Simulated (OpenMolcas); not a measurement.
# A workflow on SnO (tin(ii) oxide)

Aim: a single-point energy (singlet SnO, HF/ANO-RCC-MB), then the energy (singlet SnO, CASSCF(6,6)/ANO-RCC-VTZP), then a single-point energy (singlet SnO, CASPT2(6,6)/ANO-RCC-VTZP), then a single-point energy (singlet SnO, CASPT2(6,6)/ANO-RCC-VTZP) of OSn. 

The results are computed with OpenMolcas 26.06.

### 1 The structure to begin with

SnO has 2 atoms, charge 0, and is taken as a singlet. SMILES: `[O]=[Sn]`. The shape comes from GFN2-xTB, which is rough for such elements, and wasn't checked as a minimum.

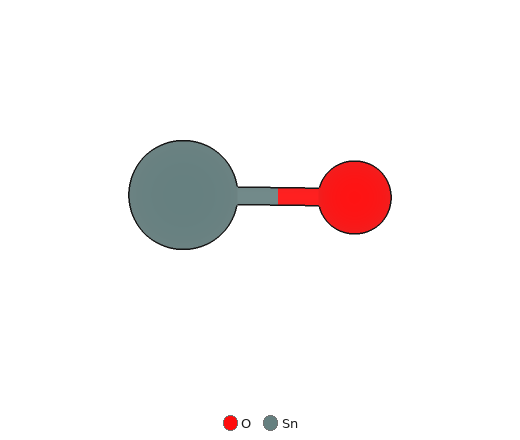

The structure, seen from a chosen angle (oxygen red, tin teal).

### 2 The energy at HF/ANO-RCC-MB (DKH2) (run 1)

The input, step1.inp:

```
&GATEWAY
  Coord
  2
  bohr
  O      0.00000000     0.00000000     0.00000000
  Sn     0.00000000     0.00000000     3.40827224
  Basis
  ANO-RCC-MB
  Group
  NoSym

&SEWARD

&SCF
  PrOrbitals
  1 1
```

The run is started by

```bash
$ export MOLCAS_MEM=1860
$ pymolcas step1.inp > step1.log
```

The program printed:

```text
--- Start Module: gateway ---
[...]
--- Stop Module: gateway /rc=_RC_ALL_IS_WELL_ ---
--- Start Module: seward ---
[...]
      Basis functions           32
--- Stop Module: seward /rc=_RC_ALL_IS_WELL_ ---
[...]
--- Start Module: scf ---
[...]
       Convergence after  11 Iterations
[...]
::    Total SCF energy                              -6247.2548691703
[...]
      Total spin, S                                     0.0000000000
[...]
      Total electronic charge=   58.000000
      Total            charge=   -0.000000
[...]
      Dipole Moment (debye):
      Origin of the operator (angstrom)=    0.0000    0.0000    1.5913
                   X= -7.4099E-11               Y= -3.4591E-11               Z=  3.1036E+00           Total=  3.1036E+00
      Quadrupole Moment (debye*angstrom):
[...]
--- Stop Module: scf /rc=_RC_ALL_IS_WELL_ ---
[...]
```

It took 2.8 s on 1 thread of Arm Neoverse V2, shared host; peak memory 0.38 GiB.

### 3 A single-point energy at CASSCF(6,6)/ANO-RCC-VTZP (DKH2, RICD fitting) (run 2)

The input, step2.input:

```
>>> EXPORT MOLCAS_PRINT=2

&GATEWAY
  COORD
  2
  bohr
  O      0.00000000     0.00000000     0.00000000
  Sn     0.00000000     0.00000000     3.40827224
  BASIS=ANO-RCC-MB
  GROUP=NoSym

&SEWARD

&RASSCF
  FILEORB=$CurrDir/step1.ScfOrb
  SPIN=1
  NACTEL=6 0 0
  INACTIVE=26
  RAS2=6
  ORBLISTING=Nothing
>>> COPY $Project.RunFile RUNFIL1
>>> COPY $Project.RasOrb INPORB

&GATEWAY
  COORD
  2
  bohr
  O      0.00000000     0.00000000     0.00000000
  Sn     0.00000000     0.00000000     3.40827224
  BASIS=ANO-RCC-VTZP
  GROUP=NoSym
  RICD

&SEWARD
>>> COPY $Project.RunFile RUNFIL2

&EXPBAS

&RASSCF
  FILEORB=$Project.ExpOrb
  SPIN=1
  NACTEL=6 0 0
  INACTIVE=26
  RAS2=6
  ORBLISTING=Nothing
  ORBAPPEAR=Compact
```

The run is started by

```bash
$ export MOLCAS_MEM=1860
$ pymolcas step2.input > step2.log
```

The program printed:

```text
--- Start Module: gateway ---
[...]
      Basis functions           32
[...]
      Number of active orbitals                  6
[...]
      Spin quantum number                      0.0
[...]
      Active orbitals                            6
[...]
      Number of CSFs                           175
[...]
      Number of root(s) required                 1
[...]
      Convergence after 10 iterations
[...]
      printout of CI-coefficients larger than  0.05 for root  1
      energy=   -6247.387806
      conf/sym  111111     Coeff  Weight
             1  222000  -0.92788 0.86096
            16  220002   0.07173 0.00515
            21  2ud0ud  -0.08247 0.00680
            26  u2du0d   0.08247 0.00680
            31  202020   0.16004 0.02561
            36  ud2ud0  -0.14424 0.02080
[...]
      Natural orbitals and occupation numbers for root  1
      sym 1:   1.875689   1.875689   1.953482   0.124024   0.124024   0.047092
      ************************************************************************************************************************
      *                                                    Final results                                                     *
[...]
::    RASSCF root number  1 Total energy:  -6247.38780585
[...]
      Basis functions           98
[...]
      Convergence after 18 iterations
[...]
      Natural orbitals and occupation numbers for root  1
      sym 1:   1.944056   1.944056   1.962276   0.055824   0.055824   0.037965
      ************************************************************************************************************************
      *                                                    Final results                                                     *
[...]
::    RASSCF root number  1 Total energy:  -6247.51492252
[...]
      Total electronic charge=   58.000000
      Total            charge=   -0.000000
[...]
```

Run time: 23 s. Hardware: 1 thread of Arm Neoverse V2, shared host; peak memory 0.38 GiB.

### 4 A single-point energy at CASPT2(6,6)/ANO-RCC-VTZP (DKH2, RICD fitting, ipea shift 0.25 Eh, pt2 variant SS) (run 3)

The input, step3.input:

```
* OSn CASPT2

&GATEWAY
 Coord
 2
 bohr
 O      0.00000000     0.00000000     0.00000000
 Sn     0.00000000     0.00000000     3.40827224
 Basis = ANO-RCC-VTZP
 Group = NoSym
 RICD

&SEWARD

&RASSCF
 FileOrb = $CurrDir/step2.RasOrb
 Spin = 1
 Nactel = 6 0 0
 Inactive = 26
 Ras2 = 6
 OrbListing = Nothing
 OrbAppear = Compact

&CASPT2
 Imaginary = 0.2
```

The run is started by

```bash
$ export MOLCAS_MEM=1860
$ pymolcas step3.input > step3.log
```

The program printed:

```text
--- Start Module: gateway ---
[...]
--- Stop Module: gateway /rc=_RC_ALL_IS_WELL_ ---
[...]
      Basis functions           98
[...]
      Number of active orbitals                  6
[...]
      Spin quantum number                      0.0
[...]
      Active orbitals                            6
[...]
      Number of CSFs                           175
[...]
      Number of root(s) required                 1
[...]
      Convergence after  4 iterations
[...]
      printout of CI-coefficients larger than  0.05 for root  1
      energy=   -6247.514923
      conf/sym  111111     Coeff  Weight
             1  222000  -0.96372 0.92876
            16  220002   0.07557 0.00571
            21  2ud0ud  -0.07862 0.00618
            26  u2du0d   0.07862 0.00618
            31  202020   0.10729 0.01151
            36  ud2ud0  -0.09395 0.00883
[...]
      Natural orbitals and occupation numbers for root  1
      sym 1:   1.944056   1.944056   1.962275   0.055824   0.055824   0.037965
      ************************************************************************************************************************
      *                                                    Final results                                                     *
[...]
::    RASSCF root number  1 Total energy:  -6247.51492252
[...]
      Total electronic charge=   58.000000
      Total            charge=   -0.000000
[...]
      Dipole Moment (debye):
      Origin of the operator (angstrom)=    0.0000    0.0000    1.5913
                   X= -3.1678E-10               Y=  2.0471E-09               Z=  3.9687E+00           Total=  3.9687E+00
      Quadrupole Moment (debye*angstrom):
[...]
      E2 (Variational):          -0.6262799109
      Total energy:           -6248.1412024324
[...]
      Reference weight:           0.88702
[...]
::    CASPT2 Root  1     Total energy:  -6248.14120243
[...]
```

It took 17 s on 1 thread of Arm Neoverse V2, shared host; peak memory 0.37 GiB.

### 5 The distorted shape: a single-point energy at CASPT2(6,6)/ANO-RCC-VTZP (DKH2, RICD fitting, ipea shift 0.25 Eh, pt2 variant SS) (run 4)

The input, step4.input:

```
>>> EXPORT MOLCAS_PRINT=2
&GATEWAY
COORD
2
angstrom
O        0.000000       0.000000      -1.803620
Sn       0.000000       0.000000       1.803580
BASIS
ANO-RCC-VTZP
GROUP
NoSym
RICD
&SEWARD
&RASSCF
FILEORB
$CurrDir/step2.RasOrb
SPIN
1
NACTEL
6 0 0
INACTIVE
26
RAS2
6
ORBLISTING
Nothing
ORBAPPEAR
Compact
&CASPT2
IMAGINARY
0.2
```

The run is started by

```bash
$ export MOLCAS_MEM=1860
$ pymolcas step4.input > step4.log
```

The program printed:

```text
--- Start Module: gateway ---
[...]
--- Stop Module: gateway /rc=_RC_ALL_IS_WELL_ ---
[...]
      Basis functions           98
[...]
      Number of active orbitals                  6
[...]
      Spin quantum number                      0.0
[...]
      Active orbitals                            6
[...]
      Number of CSFs                           175
[...]
      Number of root(s) required                 1
[...]
      Convergence after 24 iterations
[...]
      printout of CI-coefficients larger than  0.05 for root  1
      energy=   -6247.315559
      conf/sym  111111     Coeff  Weight
             1  222000  -0.41737 0.17420
             4  22u00d  -0.29037 0.08432
             6  2u20d0   0.32082 0.10292
             8  u22d00  -0.32097 0.10302
            16  220002   0.10295 0.01060
            21  2ud0ud  -0.13898 0.01932
[...]
      Natural orbitals and occupation numbers for root  1
      sym 1:   1.358375   1.357931   1.596181   0.641586   0.642030   0.403897
      ************************************************************************************************************************
      *                                                    Final results                                                     *
[...]
::    RASSCF root number  1 Total energy:  -6247.31555908
[...]
      Total electronic charge=   58.000000
      Total            charge=   -0.000000
[...]
      Dipole Moment (debye):
      Origin of the operator (angstrom)=    0.0000    0.0000    1.3790
                   X= -7.5381E-09               Y= -2.0891E-08               Z=  1.1211E+00           Total=  1.1211E+00
      Quadrupole Moment (debye*angstrom):
[...]
      E2 (Variational):          -0.6326348631
      Total energy:           -6247.9481939422
[...]
      Reference weight:           0.87848
[...]
::    CASPT2 Root  1     Total energy:  -6247.94819394
[...]
```

Run time: 23 s. Hardware: 1 thread of Arm Neoverse V2, shared host; peak memory 0.37 GiB.

### 6 The series

```csv
run,level,integral approximation,active rule,partner,energy (Eh),dipole moment (D) of the reference,wall time
1,HF/ANO-RCC-MB (DKH2),none,–,base,-6247.254869,3.10,2.8 s
2,"CASSCF(6,6)/ANO-RCC-VTZP (DKH2, RICD fitting)",RICD,frontier window,base,-6247.514923,3.97,23 s
3,"CASPT2(6,6)/ANO-RCC-VTZP (DKH2, RICD fitting, ipea shift 0.25 Eh, pt2 variant SS)",RICD,frontier window,base,-6248.141202,3.97,17 s
4,"CASPT2(6,6)/ANO-RCC-VTZP (DKH2, RICD fitting, ipea shift 0.25 Eh, pt2 variant SS)",RICD,frontier window,O1–Sn2 3.61 Å,-6247.948194,1.12,23 s
```

### 7 Results

| quantity | value |
| --- | --- |
| distorted shape: total energy | -6247.94819 Eh |
| distorted shape: dipole moment (CASSCF density) | 1.12 D |
| energy change with the O1–Sn2 bond stretched from 1.804 to 3.607 Å | 5.252 eV |

In words: With the O1–Sn2 bond stretched from 1.804 to 3.607 Å the energy rises by 5.25 eV (121 kcal/mol). The first shape isn't relaxed at this level, so the change isn't measured from a minimum. In run 1 the basis is minimal, so the values are rough. All runs together took 66 s, the longest 23 s.
